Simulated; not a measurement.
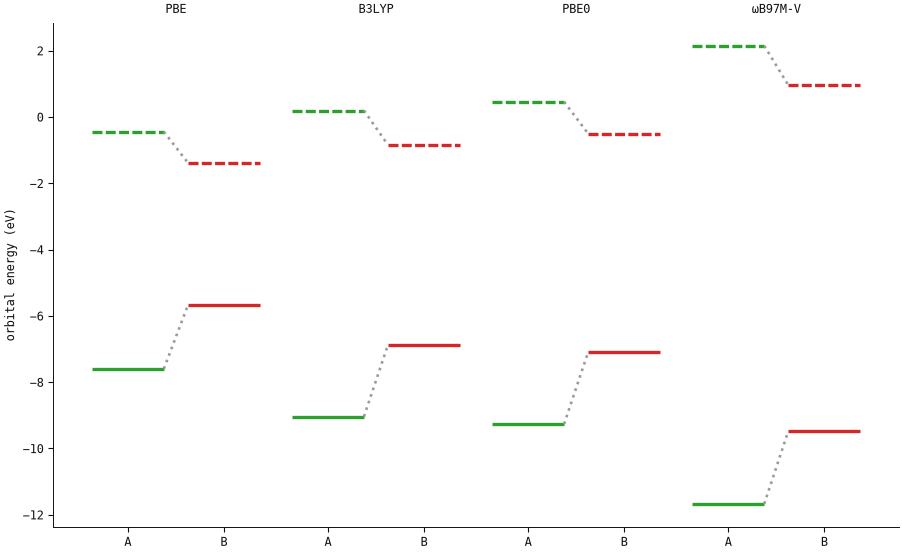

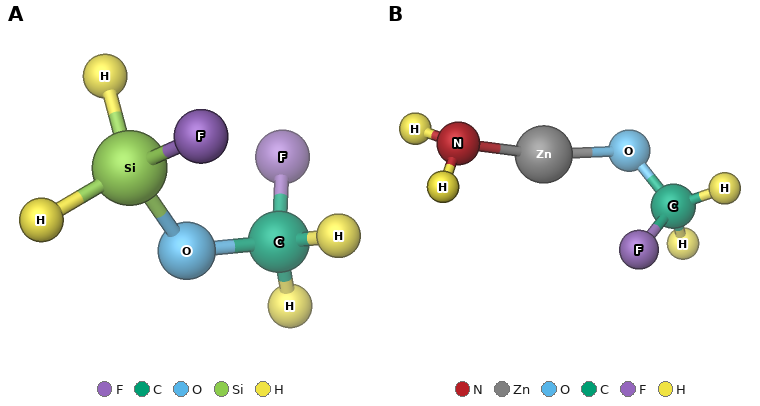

One change: A, CH₄F₂OSi (SMILES FCO[SiH2]F), becomes B, CH₄FNOZn (SMILES [NH2][Zn][O]CF). SiH₂F (bound through Si) on O is replaced by ZnNH₂ (bound through Zn). HOMO (solid) and LUMO (dashed) computed in def2-TZVPP at PBE0-D4/def2-TZVP geometries, both minima by their frequencies, gas phase. Empty levels above zero depend strongly on the basis.

What does the change do to HOMO and LUMO?

PBE: the HOMO rises by 1.91 eV, the LUMO falls by 0.93 eV, and the separation goes from 7.15 to 4.31 eV. B3LYP: the HOMO rises by 2.17 eV, the LUMO falls by 1.04 eV, and the separation goes from 9.23 to 6.02 eV. PBE0: the HOMO rises by 2.17 eV, the LUMO falls by 0.96 eV, and the separation goes from 9.72 to 6.59 eV. ωB97M-V: the HOMO rises by 2.20 eV, the LUMO falls by 1.18 eV, and the separation goes from 13.82 to 10.43 eV.

Do the functionals agree on the effect?

They agree on the direction for both levels; the HOMO shift lies between 1.91 and 2.20 eV and the LUMO shift between −1.18 and −0.93 eV, while the separations themselves differ by up to 6.7 eV between functionals.

Caveats: one conformer of each flexible molecule.
